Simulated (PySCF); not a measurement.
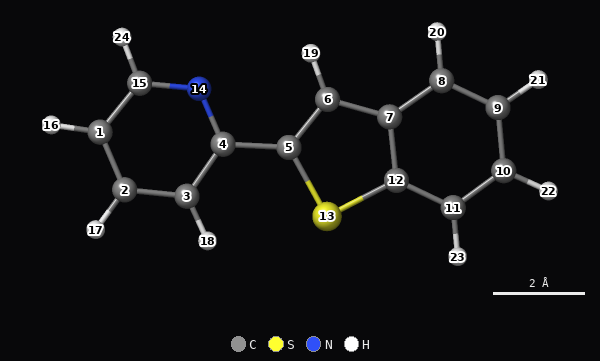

*The structure (ball-and-stick view, seen on its broad side; atoms are numbered from 1 in the order of the input).*

Bond lengths as drawn: C–C 1.37 to 1.47 Å, C–H 1.09 to 1.10 Å, C–N 1.33 to 1.34 Å and C–S 1.74 to 1.75 Å.

# NMR shielding calculation, with input and output: C13H9NS

C13H9NS, SMILES c1ccc(-c2cc3ccccc3s2)nc1, computed with GIAO wB97X-D/pcSseg-1 NMR shielding, non-relativistic, gas phase (PySCF 2.14.0).

The geometry comes from this level: PBE0-D3(BJ)/def2-SVP. Figures and captions count atoms from 1; the log counts them from 0 in places.

The input:
```
{"job": {"kind": "nmr", "xc": "wB97X-D", "basis": "pcSseg-1", "pop": false}, "charge": 0, "multiplicity": 1}
C     -4.622123    -0.006957    -0.069619
C     -3.950228    -0.819863    -0.978657
C     -2.560502    -0.831877    -0.973643
C     -1.879066    -0.022617    -0.050946
C     -0.415917     0.016712     0.013584
C      0.330776     0.771215     0.875081
C      1.739432     0.596753     0.698441
C      2.808839     1.195714     1.389644
C      4.111893     0.874735     1.046324
C      4.378053    -0.042701     0.014127
C      3.344874    -0.650390    -0.686166
C      2.030814    -0.325747    -0.338369
S      0.576845    -0.945857    -1.057212
N     -2.529956     0.758084     0.821438
C     -3.854972     0.761682     0.807969
H     -5.712477     0.034656    -0.036971
H     -4.503021    -1.441092    -1.687420
H     -2.006452    -1.459800    -1.675097
H     -0.138556     1.426930     1.608201
H      2.602254     1.908576     2.191376
H      4.943989     1.337903     1.581431
H      5.412830    -0.282096    -0.241426
H      3.553454    -1.362757    -1.487144
H     -4.345544     1.415154     1.539113
```

The first line tells a small driver script what to run in PySCF; the rest is the geometry in Å.

What the program printed:
```
coarse grid: 22384 points
cycle   1  E = -953.2972306342  dE =  3.693e+00  |g| = 4.361e-01  |ddm| = 5.397e+00
cycle   2  E = -953.3237425977  dE = -2.651e-02  |g| = 3.981e-01  |ddm| = 1.248e+00
cycle   3  E = -953.3565336867  dE = -3.279e-02  |g| = 8.067e-02  |ddm| = 5.319e-01
cycle   4  E = -953.3581652795  dE = -1.632e-03  |g| = 3.285e-02  |ddm| = 1.483e-01
cycle   5  E = -953.3584377374  dE = -2.725e-04  |g| = 9.228e-03  |ddm| = 5.010e-02
cycle   6  E = -953.3584621559  dE = -2.442e-05  |g| = 2.770e-03  |ddm| = 1.444e-02
cycle   7  E = -953.3584649203  dE = -2.764e-06  |g| = 1.175e-03  |ddm| = 4.852e-03
final grid: 216792 points
cycle   8  E = -953.4557566072  dE = -3.488e-04  |g| = 6.280e-03  |ddm| = 9.218e-02
cycle   9  E = -953.4557614321  dE = -4.825e-06  |g| = 5.234e-03  |ddm| = 1.586e-02
cycle  10  E = -953.4557668937  dE = -5.462e-06  |g| = 1.269e-03  |ddm| = 7.243e-03
cycle  11  E = -953.4557672598  dE = -3.661e-07  |g| = 5.428e-04  |ddm| = 2.242e-03
cycle  12  E = -953.4557673388  dE = -7.903e-08  |g| = 1.208e-04  |ddm| = 7.483e-04
cycle  13  E = -953.4557673444  dE = -5.587e-09  |g| = 4.183e-05  |ddm| = 2.330e-04
cycle  14  E = -953.4557673454  dE = -9.675e-10  |g| = 1.946e-05  |ddm| = 1.004e-04
```

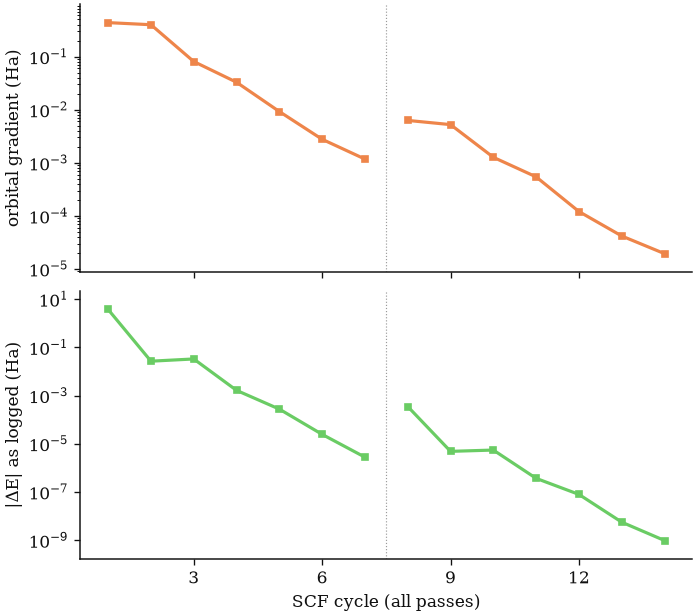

*Convergence of the self-consistent field: orbital gradient and size of the energy change against the SCF cycle. The dotted line marks the change from a coarse to the final integration grid.*

The first 7 cycles use a coarse grid, the final grid takes over at cycle 8, and the field converges after 14 cycles in all.

```
converged SCF energy = -953.4557673454

GIAO shielding tensors (ppm)
atom      isotropic    diamagn.    paramagn.     s11        s22        s33       span
  0 C       56.741     260.435    -203.695    -56.476     51.890    174.808    231.283
  1 C       40.618     252.181    -211.562    -76.820     21.049    177.626    254.446
  2 C       59.571     257.919    -198.348    -45.395     55.827    168.281    213.676
  3 C       26.087     247.180    -221.094    -76.338     11.979    142.619    218.956
  4 C       32.458     265.192    -232.734    -47.156     38.461    106.069    153.225
  5 C       53.026     252.720    -199.694    -28.307     44.773    142.612    170.919
  6 C       39.613     257.957    -218.344    -41.538      8.452    151.925    193.463
  7 C       52.816     247.710    -194.894    -49.416     38.500    169.365    218.781
  8 C       53.486     255.081    -201.595    -56.759     41.395    175.822    232.580
  9 C       52.642     254.318    -201.676    -57.065     40.302    174.688    231.753
 10 C       55.759     248.456    -192.697    -48.809     44.314    171.773    220.582
 11 C       35.909     265.206    -229.297    -38.498      7.561    138.664    177.163
 12 S      339.326    1060.264    -720.938    205.792    371.246    440.940    235.149
 13 N      -80.635     328.950    -409.585   -377.976   -154.112    290.181    668.157
 14 C       27.982     246.975    -218.993    -84.021     24.591    143.376    227.398
 15 H       24.233      26.707      -2.474     21.561     24.184     26.953      5.392
 16 H       23.571      28.207      -4.637     20.157     23.631     26.925      6.768
 17 H       23.727      33.851     -10.124     17.851     22.249     31.081     13.230
 18 H       22.586      34.624     -12.038     16.503     24.390     26.865     10.362
 19 H       23.343      31.028      -7.684     18.307     24.140     27.583      9.276
 20 H       23.864      26.833      -2.969     19.797     25.088     26.708      6.911
 21 H       23.897      26.589      -2.692     19.805     25.056     26.830      7.025
 22 H       23.459      30.694      -7.235     18.167     23.810     28.400     10.233
 23 H       22.575      28.114      -5.539     18.152     23.266     26.307      8.156
```

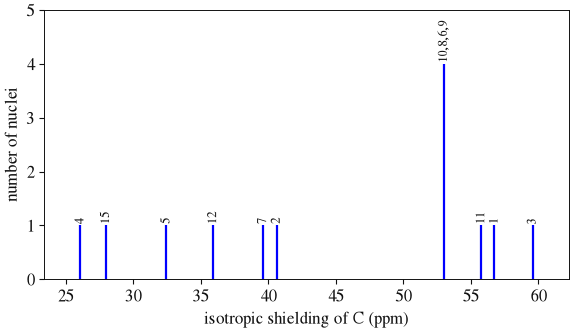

*Isotropic shieldings of the carbon nuclei in this fixed geometry, labelled by atom number; shielding grows to the right, so chemical shift grows to the left.*

The least shielded is C4 (26.1 ppm), the most shielded C3 (59.6 ppm).

Key numbers:

```csv
quantity,value
outcome,converged
total energy,−953.455767 hartree
HOMO,−7.89 eV
LUMO,−0.14 eV
dipole moment,1.35 D
"isotropic shielding, C",26.1 to 59.6 ppm
"isotropic shielding, S",339.3 ppm
"isotropic shielding, N",−80.6 ppm
"isotropic shielding, H",22.6 to 24.2 ppm
hardware,"8 threads of Intel Xeon (Sapphire Rapids), 64 GiB of memory available, shared host"
wall time,1.7 min (CPU time 4.1 min)
peak memory,4.7 GiB
```
